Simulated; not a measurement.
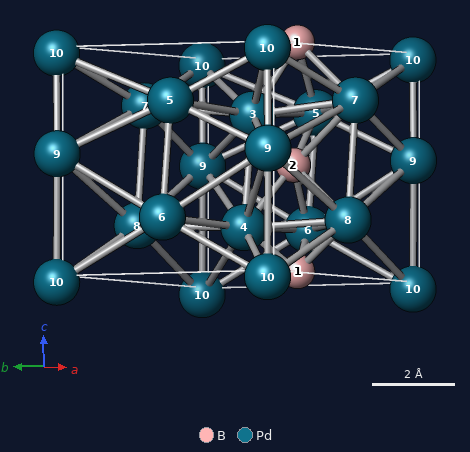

Figure 1. The starting structure (ball-and-stick view of the cell of the calculation, set on other vectors, seen at an oblique angle; atoms are numbered from 1 in the order of the input). An atom can appear more than once, as a periodic image.

**Geometry relaxation, with input and output: Pd4B**

System: Pd4B (P1, 10 atoms in the cell).
Method: DFT PBE, scalar-relativistic, plane waves, PAW.

The structure was made by a generator, so it may or may not be a known phase. The run did not end well. Figures and captions count atoms from 1; the log counts them from 0 in places.

Input file
```yaml
crystal:
  lattice:
    - [5.3400949324, 0.0626214892, -0.0188702644]
    - [-2.6158156657, 4.6429107054, -0.002152817]
    - [-0.0195690423, -0.0138761037, 5.655011504]
  atoms:
    - { symbol: B, position: [0.6546379716, 0.3358651001, -0.0387617036] }
    - { symbol: B, position: [0.6148282342, 0.3066153897, 0.4944886373] }
    - { symbol: Pd, position: [0.5463832441, 0.4867913921, 0.2812383627] }
    - { symbol: Pd, position: [0.5174713706, 0.5057662865, 0.7754953768] }
    - { symbol: Pd, position: [0.515164179, 1.0064945858, 0.2473687408] }
    - { symbol: Pd, position: [0.4752835281, 1.0044746908, 0.7563099174] }
    - { symbol: Pd, position: [0.033125063, 0.4853494799, 0.2316094691] }
    - { symbol: Pd, position: [0.023436685, 0.5222044795, 0.7561066666] }
    - { symbol: Pd, position: [0.0029914642, 0.0430888537, 0.4703347024] }
    - { symbol: Pd, position: [-0.0499884067, -0.0299835915, 0.0258098305] }
basis:
  ecutwfc: 420
kpoints:
  mp_grid: { grid: [6, 6, 4] }
hamiltonian:
  xc: pbe
scf:
  occupations: { method: gaussian, width: 0.2 }
  lower_state_search: "off"
output:
  forces: true
  stress: true
  eigenvalues: true
relax:
  adjacent_minimum: "off"
  f_tol: 0.025
  max_steps: 60
  cell: { stress_tol: 0.25 }
```

Launched with:
```bash
dft run input.yaml --threads 1 --pin off --max-ram 2560MiB --backend cpu --events-out ev --progress --plain --runs-dir out
```

The program's output
```
Engine: dft, aarch64-unknown-linux-gnu
Pseudopotentials: kind: paw
Pseudopotential: B, paw, valence charge 3, recommended cutoff 420 eV (normal), B.paw
Pseudopotential: Pd, paw, valence charge 18, recommended cutoff 420 eV (normal), Pd.paw
Functional definition: PBE
  parameter kappa = 0.804
  parameter beta = 0.06672455060314922
  exchange = pbe_x(kappa = kappa, mu = beta*pi^2/3)
  correlation = pbe_c(beta = beta)
Crystal: 10 atoms, lattice volume = 141.132 Å³
Basis set: ecut = 420 eV, 2741 PW (Γ), exchange–correlation on 72×72×80 points (8 copies of the dense FFT grid, shifted against one another)
Bands: 90, of which v1, the nominal top of the filled ones, is band 75 counted from 1 (74 counted from 0)
Symmetry: 1 space group operations
Space group: P1 (ITA 1), of the structure as read, at distance tolerance 5.2e-5 Å
k-points: 76 of 144 (time reversal used)
Non-local potential: B, projectors of the file, l = 0: 2, l = 1: 2, l = 2: 1
Non-local potential: Pd, projectors of the file, l = 0: 2, l = 1: 2, l = 2: 2, l = 3: 1
PAW form: soft (Blöchl's): semilocal exchange-correlation on the pseudo side does not see the compensation charge
PAW one-centre angular grid: B, 110 points (default); XC on 64 Gauss nodes
PAW one-centre angular grid: Pd, 590 points (default); XC on 64 Gauss nodes
Initial density: superposition of atomic densities (neutral atoms: chi_scale 0, normalization atom), corrected by the library's trained network
Initial wavefunctions: pseudopotential atomic-orbital guess
Functional: x = pbe(κ = 0.804, μ = 0.2195149727645171), c = pbe(β = 0.06672455060314922)
SCF iter   1: F=—  HF=-56092.414448 eV  |F-HF|=—  |Δ(HF+E_count)|=         —  Δρ=7.23e-3  dr2=5.00e-2  ethr=1.77e-3  ⟨swp⟩=5.0  Hψ=24363  notcnv=0  defer=85
preconditioner: auto → Kerker (q_TF=auto, 2.756 Å⁻¹)  [metal: Δε(μ)=0.026 eV  Ē_g=8.161 eV  σ=0.200 eV  W_gap=0.07  n_scr=58 (ndim 8)  ℏωp=29.0 eV  f_vac=0.000  D(μ)=5.27/eV (n_scr^D=38)]
SCF iter   2: F=—  HF=-56092.412111 eV  |F-HF|=—  |Δ(HF+E_count)|=   2.34e-3  Δρ=3.73e-3  dr2=1.66e-2  ethr=3.33e-5  ⟨swp⟩=1.0  Hψ=7904  notcnv=0  defer=85
SCF iter   3: F=—  HF=-56092.410667 eV  |F-HF|=—  |Δ(HF+E_count)|=   1.44e-3  Δρ=5.84e-4  dr2=1.52e-3  ethr=1.10e-5  ⟨swp⟩=1.5  Hψ=7802  notcnv=0  defer=85
SCF iter   4: F=—  HF=-56092.410411 eV  |F-HF|=—  |Δ(HF+E_count)|=   2.56e-4  Δρ=2.24e-4  dr2=1.44e-4  ethr=1.02e-6  ⟨swp⟩=1.5  Hψ=7328  notcnv=0  defer=85
SCF iter   5: F=—  HF=-56092.410384 eV  |F-HF|=—  |Δ(HF+E_count)|=   2.64e-5  Δρ=6.90e-5  dr2=1.29e-5  ethr=9.62e-8  ⟨swp⟩=2.0  Hψ=9233  notcnv=0  defer=85
SCF iter   6: F=—  HF=-56092.410404 eV  |F-HF|=—  |Δ(HF+E_count)|=   1.93e-5  Δρ=2.01e-5  dr2=6.88e-7  ethr=8.63e-9  ⟨swp⟩=2.5  Hψ=9541  notcnv=0  defer=85
SCF iter   7: F=—  HF=-56092.410404 eV  |F-HF|=—  |Δ(HF+E_count)|=   4.84e-8  Δρ=8.05e-6  dr2=1.21e-7  ethr=6.67e-11  ⟨swp⟩=8.9  Hψ=26372  notcnv=0
SCF iter   8: F=-56092.410404 eV  HF=-56092.410404 eV  |F-HF|=3.89e-9  |Δ(HF+E_count)|=   9.07e-9  Δρ=2.42e-6  dr2=8.92e-9  ethr=6.67e-11  ⟨swp⟩=3.2  Hψ=18704  notcnv=0
SCF 1 converged in 8 iterations: F = -56092.410404 eV  dr2 = 8.92e-9
  greatest PAW one-centre occupation: 0.999 electrons in one spin orbital (limit 2), on the Pd atom at site 2 (counted from 0), in its partial waves of l = 0
relax step   1: F+E_penalty+E_count = -56092.41040357 eV  Δ(F+E_penalty+E_count) = +0.000e0 eV  max|allowed force component| = 5.727e0 eV/Å  Δτ_max = 0.0000 Å  P = +15.992 GPa  Ω = 141.132 Å³  (8 SCF iters, dr2 threshold 1.00e-7 eV, accepted)
Crystal: 10 atoms, lattice volume = 142.334 Å³
Basis set: ecut = 420 eV, 2763 PW (Γ), exchange–correlation on 72×72×80 points (8 copies of the dense FFT grid, shifted against one another)
Initial density: handed on by an earlier stage of this run
Initial wavefunctions: those handed on with the density
iter 1 solved again at ethr=3.87e-4 eV; its pass at ethr=3.10e-3 eV (dr2=5.80e-1 eV) is discarded
SCF iter   1: F=—  HF=-56094.725668 eV  |F-HF|=—  |Δ(HF+E_count)|=         —  Δρ=2.47e-2  dr2=5.81e-1  ethr=3.87e-4  ⟨swp⟩=1.3  Hψ=28676  notcnv=0
preconditioner: auto → Kerker (q_TF=auto, 2.752 Å⁻¹)  [metal: Δε(μ)=0.004 eV  Ē_g=7.977 eV  σ=0.200 eV  W_gap=0.01  n_scr=58 (ndim 8)  ℏωp=28.9 eV  f_vac=0.000  D(μ)=4.92/eV (n_scr^D=28)]
SCF iter   2: F=—  HF=-56094.625866 eV  |F-HF|=—  |Δ(HF+E_count)|=   9.98e-2  Δρ=1.40e-2  dr2=2.09e-1  ethr=3.87e-4  ⟨swp⟩=1.0  Hψ=6840  notcnv=0
SCF iter   3: F=—  HF=-56094.572432 eV  |F-HF|=—  |Δ(HF+E_count)|=   5.34e-2  Δρ=1.60e-3  dr2=3.22e-3  ethr=1.39e-4  ⟨swp⟩=2.1  Hψ=10120  notcnv=0
SCF iter   4: F=—  HF=-56094.572404 eV  |F-HF|=—  |Δ(HF+E_count)|=   2.84e-5  Δρ=4.54e-4  dr2=3.56e-4  ethr=2.15e-6  ⟨swp⟩=2.5  Hψ=12398  notcnv=0
SCF iter   5: F=—  HF=-56094.572396 eV  |F-HF|=—  |Δ(HF+E_count)|=   7.52e-6  Δρ=1.71e-4  dr2=8.12e-5  ethr=2.37e-7  ⟨swp⟩=2.9  Hψ=12644  notcnv=0
SCF iter   6: F=—  HF=-56094.572387 eV  |F-HF|=—  |Δ(HF+E_count)|=   8.97e-6  Δρ=4.99e-5  dr2=7.97e-6  ethr=5.42e-8  ⟨swp⟩=1.0  Hψ=6886  notcnv=0
SCF iter   7: F=-56094.572386 eV  HF=-56094.572386 eV  |F-HF|=5.38e-7  |Δ(HF+E_count)|=   1.11e-6  Δρ=1.65e-5  dr2=7.63e-7  ethr=6.67e-10  ⟨swp⟩=5.9  Hψ=25866  notcnv=0
SCF 2 converged in 7 iterations: F = -56094.572386 eV  dr2 = 7.63e-7
  greatest PAW one-centre occupation: 0.999 electrons in one spin orbital (limit 2), on the Pd atom at site 9 (counted from 0), in its partial waves of l = 0
relax step   2: F+E_penalty+E_count = -56094.57238573 eV  Δ(F+E_penalty+E_count) = -2.162e0 eV  max|allowed force component| = 2.828e0 eV/Å  Δτ_max = 0.1948 Å  P = +4.535 GPa  Ω = 142.334 Å³  energy of the carried Pulay correction = -7.593e-4 eV  (7 SCF iters, dr2 threshold 1.00e-6 eV, accepted)
Crystal: 10 atoms, lattice volume = 140.494 Å³
Basis set: ecut = 420 eV, 2739 PW (Γ), exchange–correlation on 72×72×80 points (8 copies of the dense FFT grid, shifted against one another)
iter 1 solved again at ethr=6.33e-4 eV; its pass at ethr=3.10e-3 eV (dr2=9.50e-1 eV) is discarded
SCF iter   1: F=—  HF=-56095.782066 eV  |F-HF|=—  |Δ(HF+E_count)|=         —  Δρ=2.82e-2  dr2=9.49e-1  ethr=6.33e-4  ⟨swp⟩=1.4  Hψ=33802  notcnv=0
preconditioner: auto → Kerker (q_TF=auto, 2.758 Å⁻¹)  [metal: Δε(μ)=0.014 eV  Ē_g=7.972 eV  σ=0.200 eV  W_gap=0.04  n_scr=58 (ndim 8)  ℏωp=29.1 eV  f_vac=0.000  D(μ)=4.93/eV (n_scr^D=28)]
SCF iter   2: F=—  HF=-56095.607524 eV  |F-HF|=—  |Δ(HF+E_count)|=   1.75e-1  Δρ=1.59e-2  dr2=3.08e-1  ethr=6.33e-4  ⟨swp⟩=1.0  Hψ=6840  notcnv=0
SCF iter   3: F=—  HF=-56095.520394 eV  |F-HF|=—  |Δ(HF+E_count)|=   8.71e-2  Δρ=2.30e-3  dr2=5.35e-3  ethr=2.05e-4  ⟨swp⟩=2.2  Hψ=9994  notcnv=0
SCF iter   4: F=—  HF=-56095.520413 eV  |F-HF|=—  |Δ(HF+E_count)|=   1.92e-5  Δρ=6.10e-4  dr2=4.07e-4  ethr=3.57e-6  ⟨swp⟩=2.6  Hψ=12175  notcnv=0
SCF iter   5: F=—  HF=-56095.520413 eV  |F-HF|=—  |Δ(HF+E_count)|=   6.46e-8  Δρ=2.03e-4  dr2=7.18e-5  ethr=2.71e-7  ⟨swp⟩=2.0  Hψ=10514  notcnv=0
SCF iter   6: F=—  HF=-56095.520410 eV  |F-HF|=—  |Δ(HF+E_count)|=   2.92e-6  Δρ=5.76e-5  dr2=6.67e-6  ethr=4.79e-8  ⟨swp⟩=2.1  Hψ=10141  notcnv=0
SCF iter   7: F=-56095.520409 eV  HF=-56095.520410 eV  |F-HF|=6.23e-7  |Δ(HF+E_count)|=   5.32e-7  Δρ=1.81e-5  dr2=8.91e-7  ethr=6.67e-10  ⟨swp⟩=6.0  Hψ=26166  notcnv=0
SCF 3 converged in 7 iterations: F = -56095.520409 eV  dr2 = 8.91e-7
  greatest PAW one-centre occupation: 0.999 electrons in one spin orbital (limit 2), on the Pd atom at site 8 (counted from 0), in its partial waves of l = 0
relax step   3: F+E_penalty+E_count = -56095.52040933 eV  Δ(F+E_penalty+E_count) = -9.480e-1 eV  max|allowed force component| = 1.047e0 eV/Å  Δτ_max = 0.1787 Å  P = +2.464 GPa  Ω = 140.494 Å³  energy of the carried Pulay correction = +4.055e-4 eV  (7 SCF iters, dr2 threshold 1.00e-6 eV, accepted)
Crystal: 10 atoms, lattice volume = 139.741 Å³
Basis set: ecut = 420 eV, 2713 PW (Γ), exchange–correlation on 72×72×80 points (8 copies of the dense FFT grid, shifted against one another)
iter 1 solved again at ethr=3.85e-4 eV; its pass at ethr=3.10e-3 eV (dr2=5.77e-1 eV) is discarded
SCF iter   1: F=—  HF=-56096.017342 eV  |F-HF|=—  |Δ(HF+E_count)|=         —  Δρ=2.33e-2  dr2=5.76e-1  ethr=3.85e-4  ⟨swp⟩=1.3  Hψ=33651  notcnv=0
preconditioner: auto → Kerker (q_TF=auto, 2.761 Å⁻¹)  [metal: Δε(μ)=0.013 eV  Ē_g=7.977 eV  σ=0.200 eV  W_gap=0.04  n_scr=52 (ndim 8)  ℏωp=29.1 eV  f_vac=0.000  D(μ)=4.70/eV (n_scr^D=34)]
SCF iter   2: F=—  HF=-56095.897405 eV  |F-HF|=—  |Δ(HF+E_count)|=   1.20e-1  Δρ=1.37e-2  dr2=2.09e-1  ethr=3.84e-4  ⟨swp⟩=1.0  Hψ=6840  notcnv=0
SCF iter   3: F=—  HF=-56095.831769 eV  |F-HF|=—  |Δ(HF+E_count)|=   6.56e-2  Δρ=1.74e-3  dr2=2.03e-3  ethr=1.40e-4  ⟨swp⟩=2.0  Hψ=10119  notcnv=0
SCF iter   4: F=—  HF=-56095.832355 eV  |F-HF|=—  |Δ(HF+E_count)|=   5.86e-4  Δρ=4.63e-4  dr2=2.58e-4  ethr=1.36e-6  ⟨swp⟩=2.7  Hψ=13124  notcnv=0
SCF iter   5: F=—  HF=-56095.832359 eV  |F-HF|=—  |Δ(HF+E_count)|=   3.90e-6  Δρ=1.65e-4  dr2=3.18e-5  ethr=1.72e-7  ⟨swp⟩=2.8  Hψ=12321  notcnv=0
SCF iter   6: F=—  HF=-56095.832360 eV  |F-HF|=—  |Δ(HF+E_count)|=   1.28e-6  Δρ=4.99e-5  dr2=3.34e-6  ethr=2.12e-8  ⟨swp⟩=2.2  Hψ=9801  notcnv=0
```

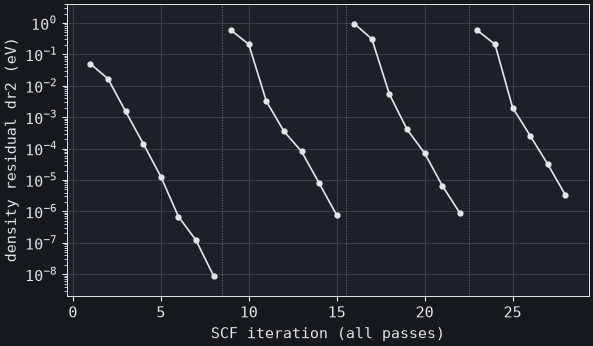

Figure 2. Convergence of the self-consistent field: density residual dr2 against the SCF iteration. Dotted lines part the SCF passes that the log prints in full.

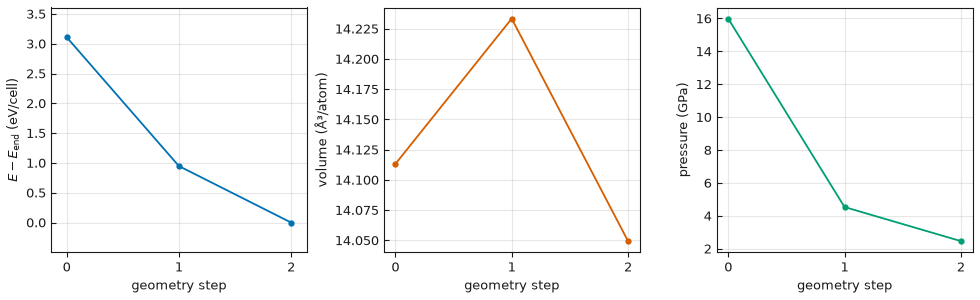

Figure 3. Progress of the relaxation, step by step (the first geometry is step 0 here and step 1 in the log).

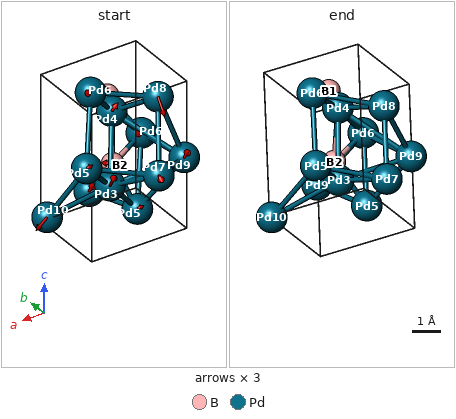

Figure 4. Before (left) and after (right) the relaxation, at one scale (ball-and-stick view of the cell of the calculation, seen at an oblique angle). The red arrows give the displacements (without the part carried along by the change of the cell), magnified 3 times. The run was cut off at its time limit before the relaxation converged, so the last structure is only a point on the way. The energy falls by 3.110 eV per cell of the calculation in 2 geometry steps. Largest force component: 5.7 eV/Å at the start, 1 eV/Å at the end. Pressure: 15.99 GPa at the start and 2.46 GPa at the end. The largest moves relative to the cell, 0.28 Å, are those of Pd3 and Pd8. By element the largest moves are Pd 0.28 Å, B 0.18 Å. The drawn cell changes as follows: a 5.340 → 5.362 Å (+0.4 %), b 5.329 → 5.410 Å (+1.5 %), c 5.655 → 5.587 Å (−1.2 %), α 90.0° → 91.0°, β 90.4° → 85.6°, γ 118.7° → 119.6°; the volume changes by −0.5 %. Among the contacts that change: Pd7–Pd9 2.655 → 3.052 Å, Pd4–Pd10 3.330 → 2.960 Å, Pd9–Pd10 3.164 → 2.801 Å, B2–Pd8 2.411 → 2.126 Å. Among the angles that change: Pd4–B2–Pd5 153.6° → 141.1°, Pd6–B1–Pd8 92.3° → 81.7°, Pd3–B2–Pd4 94.5° → 84.8°. The space group stays P1 (No. 1). (Atoms are counted from 1 in the order of the input.)

Trajectory as extended XYZ (Å, eV, eV/Å), 3 frames, from step=1 to step=3
```
10
Lattice="5.3401 0.0626 -0.0189 -2.6158 4.6429 -0.0022 -0.0196 -0.0139 5.6550" Properties=species:S:1:pos:R:3:forces:R:3 step=1 energy=-56092.41040 pressure_GPa=15.99
B     2.6180    1.6009   -0.2323    3.7413  -1.0115   4.5421
B     2.4715    1.4552    2.7841    3.9630  -2.6778   4.8746
Pd    1.6389    2.2904    1.5790   -5.5850   5.7274  -4.6138
Pd    1.4252    2.3699    4.3746   -4.5771   3.4054  -2.5667
Pd    0.1134    4.7019    1.3870    0.3100  -2.8830  -0.5212
Pd   -0.1043    4.6830    4.2658    0.9354  -1.7865  -0.9911
Pd   -1.0972    2.2523    1.3081    0.1588   0.7973   0.1033
Pd   -1.2556    2.4155    4.2742   -0.4074  -1.1410  -1.0964
Pd   -0.1059    0.1937    2.6596    0.6813  -0.5459   2.0254
Pd   -0.1890   -0.1427    0.1470    0.7797   0.1156  -1.7564
10
Lattice="5.3741 0.0536 -0.0164 -2.6409 4.6962 -0.0012 -0.0172 -0.0114 5.6083" Properties=species:S:1:pos:R:3:forces:R:3 step=2 energy=-56094.57239 pressure_GPa=4.53
B     2.6319    1.6157   -0.1739    2.1466  -0.4799   2.8285
B     2.4716    1.4784    2.7543    2.3110  -1.3125   2.2978
Pd    1.5185    2.4248    1.5559   -1.8122   1.9708  -2.3985
Pd    1.3615    2.4352    4.3412   -1.9906   1.2541  -1.2667
Pd    0.0989    4.6857    1.3821   -0.0405   0.0949  -0.3427
Pd   -0.0551    4.7111    4.2170    0.1636  -0.7457  -0.4946
Pd   -1.1357    2.3095    1.3293   -0.8408  -0.3147  -0.1912
Pd   -1.3044    2.3488    4.1502   -0.4011  -0.3627  -0.4543
Pd   -0.0104    0.1232    2.7903    0.2281  -0.2381   0.2015
Pd   -0.0562   -0.0838    0.0266    0.2351   0.1339  -0.1800
10
Lattice="5.3576 0.0059 0.2040 -2.6747 4.7024 -0.0477 0.2154 0.0630 5.5820" Properties=species:S:1:pos:R:3:forces:R:3 step=3 energy=-56095.52041 pressure_GPa=2.46
B     2.6708    1.5990    0.0624    0.7358  -0.1592   1.0474
B     2.7059    1.5694    2.9003    0.9906  -0.3194   0.6711
Pd    1.4417    2.4269    1.7118   -0.6830   0.5897  -0.7258
Pd    1.4718    2.4220    4.5019   -0.7931   0.3437  -0.4145
Pd    0.0520    4.6964    1.4813   -0.1032   0.0272  -0.0963
Pd    0.1648    4.7538    4.2903    0.0273  -0.3679  -0.1811
Pd   -1.1796    2.3234    1.1475   -0.2590  -0.0952  -0.1113
Pd   -1.1630    2.4390    3.9359   -0.0113   0.0534  -0.2239
Pd    0.0961    0.0752    2.7694    0.0293  -0.1010   0.0513
Pd   -0.0220   -0.0891   -0.0154    0.0660   0.0291  -0.0168
```

Outcome

```csv
quantity,value
outcome,stopped at the time limit
space group (tolerance 0.01 Å),P1 (1)
final cell,"a = 5.362 Å, b = 5.410 Å, c = 5.587 Å, α = 91.04°, β = 85.61°, γ = 119.57°"
hardware,"1 thread of Arm Neoverse V2, 240 GiB of memory available, shared host"
wall time,7.8 min
peak memory,0.84 GiB
```

What went wrong

The run was cut off by its time limit, so the output is incomplete.
